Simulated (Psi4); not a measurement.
# BP86/cc-pVTZ-DK (sfX2C, density fitting, sweep point 2) run of C2H3FO (acetyl fluoride)

Aim: the vertical electron affinity of C2H3FO (acetyl fluoride) at BP86/cc-pVTZ-DK (sfX2C, density fitting, sweep point 2), from 2 runs. 

Program for the calculation: Psi4 1.11.

### Step 1. The structure to begin with

C2H3FO: 7 atoms, total charge 0, spin state singlet. As SMILES, `CC(=O)F`. The shape is that of a PBE0-D4/def2-TZVP optimisation.

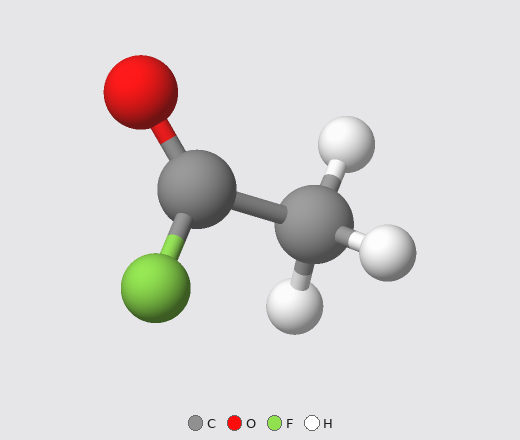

Viewed from a chosen angle; carbon grey, oxygen red, fluorine green, hydrogen white.

### Step 2. The energy at BP86/cc-pVTZ-DK (sfX2C, density fitting, sweep point 2)

Contents of input.dat:

```
memory 1.6 GB

molecule mol {
  C      0.485310     0.015050     0.443640
  C     -0.694890    -0.034350    -0.460580
  O     -1.835410    -0.165690    -0.191770
  F     -0.310690     0.097630    -1.749400
  H      0.165320    -0.091900     1.476660
  H      1.180650    -0.783140     0.176830
  H      1.009710     0.962410     0.304610
  symmetry c1
}

set {
  basis cc-pVTZ-DK
  puream true
  scf_type df
  dft_radial_points 99
  dft_spherical_points 590
  relativistic x2c
}

energy('bp86')
print_variables()
```

Command:

```sh
$ psi4 input.dat output.dat -n 1
```

output.dat:

```text
[...]
  Running in c1 symmetry.
[...]
  Nuclear repulsion =  119.233300920272825
[...]
  Multiplicity = 1
[...]
  Nalpha       = 16
  Nbeta        = 16
[...]
    Number of basis functions: 162
[...]
    WARNING: The X2C and Dirac Hamiltonians have substatially different eigenvalues!
             This is probably caused by the recontraction of the basis set.
[...]
   @DF-RKS iter   1:  -253.00184899697615   -6.22115e-02   5.82588e-03 DIIS/ADIIS
[...]
   @DF-RKS iter   9:  -253.36758631034832   -3.86238e-07   5.66549e-07 DIIS
[...]
    Orbital Energies [Eh]
    ---------------------
    Doubly Occupied:
       1A    -24.326244     2A    -18.799939     3A    -10.061157
       4A     -9.934224     5A     -1.151567     6A     -0.993238
       7A     -0.713274     8A     -0.556519     9A     -0.470050
      10A     -0.461496    11A     -0.442251    12A     -0.392245
      13A     -0.385312    14A     -0.346262    15A     -0.335523
      16A     -0.267708
[...]
  @DF-RKS Final Energy:  -253.36758631034832
   => Energetics <=
    Nuclear Repulsion Energy =            119.2333009202728249
    One-Electron Energy =                -583.6863897899223730
    Two-Electron Energy =                 242.1361204376315754
    DFT Exchange-Correlation Energy =     -31.0506178783303355
    Empirical Dispersion Energy =           0.0000000000000000
    VV10 Nonlocal Energy =                  0.0000000000000000
    Total Energy =                       -253.3675863103483152
[...]
 Multipole Moments:
 ------------------------------------------------------------------------------------
     Multipole            Electronic (a.u.)      Nuclear  (a.u.)        Total (a.u.)
 ------------------------------------------------------------------------------------
 L = 1.  Multiply by 2.5417464519 to convert [e a0] to [Debye]
 Dipole X            :         -2.5778697            3.5622939            0.9844242
 Dipole Y            :          0.0443820            0.0173810            0.0617630
 Dipole Z            :         -4.0554109            4.5284685            0.4730576
 Magnitude           :                                                    1.0939329
[...]
```

Run time: 17 s. Hardware: 1 thread of Intel Xeon 6975P-C (Granite Rapids), shared host; peak memory 1.1 GiB.

### Step 3. The doublet anion

Contents of job.dat:

```
memory 1600 MB

molecule {
  -1 2
  C      0.485310     0.015050     0.443640
  C     -0.694890    -0.034350    -0.460580
  O     -1.835410    -0.165690    -0.191770
  F     -0.310690     0.097630    -1.749400
  H      0.165320    -0.091900     1.476660
  H      1.180650    -0.783140     0.176830
  H      1.009710     0.962410     0.304610
  symmetry c1
}

set {
  basis                cc-pVTZ-DK
  reference            uks
  puream               true
  scf_type             df
  dft_radial_points    99
  dft_spherical_points 590
  maxiter              100
  relativistic         x2c
}

e_tot = energy("bp86")
```

Command:

```sh
$ psi4 job.dat job.out -n 1
```

job.out:

```text
[...]
  Running in c1 symmetry.
[...]
  Nuclear repulsion =  119.233300920272825
[...]
  Multiplicity = 2
[...]
  Nalpha       = 17
  Nbeta        = 16
[...]
    Number of basis functions: 162
[...]
    WARNING: The X2C and Dirac Hamiltonians have substatially different eigenvalues!
             This is probably caused by the recontraction of the basis set.
[...]
   @DF-UKS iter   1:  -252.70693863816035    2.32699e-01   7.03756e-03 ADIIS/DIIS
[...]
   @DF-UKS iter  28:  -253.29415318061990   -5.61799e-08   5.25538e-07 DIIS
[...]
   @S^2 Observed:                7.520527483E-01
[...]
    Orbital Energies [Eh]
    ---------------------
    Alpha Occupied:
       1A    -24.081992     2A    -18.519779     3A     -9.760644
       4A     -9.695739     5A     -0.908404     6A     -0.726688
       7A     -0.468806     8A     -0.317720     9A     -0.224335
      10A     -0.219587    11A     -0.199134    12A     -0.157038
      13A     -0.150982    14A     -0.108167    15A     -0.086833
      16A     -0.016608    17A      0.181762
    Alpha Virtual:
      18A      0.190086    19A      0.245016    20A      0.259623
      21A      0.330625    22A      0.341059    23A      0.392544
      24A      0.415541    25A      0.435895    26A      0.488913
[...]
  @DF-UKS Final Energy:  -253.29415318061990
   => Energetics <=
    Nuclear Repulsion Energy =            119.2333009202728249
    One-Electron Energy =                -591.5966346933937530
    Two-Electron Energy =                 250.4182608007107547
    DFT Exchange-Correlation Energy =     -31.3490802082097240
    Empirical Dispersion Energy =           0.0000000000000000
    VV10 Nonlocal Energy =                  0.0000000000000000
    Total Energy =                       -253.2941531806199009
[...]
 Multipole Moments:
 ------------------------------------------------------------------------------------
     Multipole            Electronic (a.u.)      Nuclear  (a.u.)        Total (a.u.)
 ------------------------------------------------------------------------------------
 L = 1.  Multiply by 2.5417464519 to convert [e a0] to [Debye]
 Dipole X            :         -3.7342708            3.5622939           -0.1719769
 Dipole Y            :          0.5513386            0.0173810            0.5687196
 Dipole Z            :         -5.0327217            4.5284685           -0.5042532
 Magnitude           :                                                    0.7792877
[...]
```

Run time: 58 s. Hardware: 1 thread of Intel Xeon 6975P-C (Granite Rapids), shared host; peak memory 1.1 GiB.

### Step 4. Outcome

Level: BP86/cc-pVTZ-DK (sfX2C, density fitting, sweep point 2).

| quantity | value |
| --- | --- |
| singlet C2H3FO: total energy | -253.36759 Eh |
| singlet C2H3FO: dipole moment | 2.78 D |
| singlet C2H3FO: HOMO energy | -7.28 eV |
| singlet C2H3FO: LUMO energy | -1.55 eV |
| singlet C2H3FO: HOMO–LUMO gap | 5.74 eV |
| doublet anion: total energy | -253.29415 Eh |
| doublet anion: HOMO energy (highest over α and β) | 4.95 eV |
| doublet anion: LUMO energy (lowest over α and β) | 5.17 eV |
| doublet anion: ⟨S²⟩ | 0.752 |
| vertical electron affinity (to the doublet anion) | -1.998 eV |

In words: The anion lies 2.00 eV (193 kJ/mol) above the neutral: the electron isn't bound at this level, and such a value depends on the basis. Without diffuse functions anions come out too high. The HOMO (doublet anion) lies at positive energy, 4.95 eV, as semi-local functionals often give for anions; only total energies tell whether the electron is bound.
